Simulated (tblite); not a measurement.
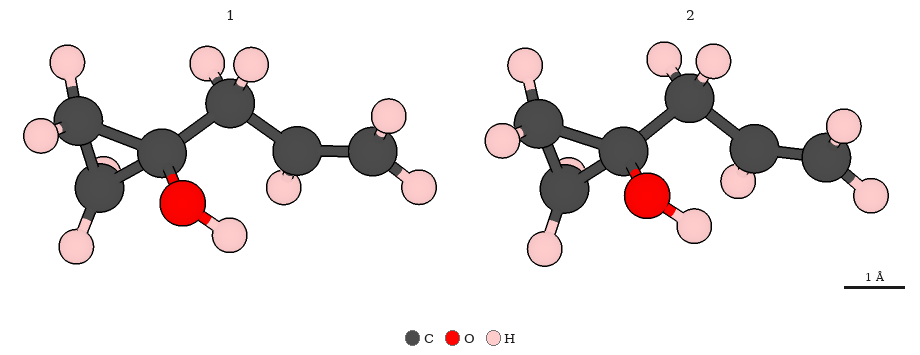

Two geometries of C6H10O, drawn at one scale. One is the start of a relaxation, the other its converged end. The picture is a ball-and-stick view, seen face on.

The calculation used GFN2-xTB geometry optimisation, gas phase in tblite. 

### Which of the two is the end point?

Structure 2 is the relaxed one. The atom that moves furthest after the best rigid fit is an H atom (0.20 Å). Largest moves by element: H 0.20 Å, C 0.15 Å, O 0.15 Å. Among the contacts that change: C–O 1.455 → 1.398 Å, C–C 1.356 → 1.320 Å, C–H 1.099 → 1.078 Å, C–C 1.509 → 1.524 Å. Among the angles between lasting bonds that change: C–C–C 114.3° → 109.9°, O–C–C 114.9° → 117.9°, H–C–H 106.2° → 108.9°. Over 86 geometry steps the energy falls by 13.2 kJ/mol. Cost: 0.7 s on 1 thread of Arm Neoverse N1 (shared host).
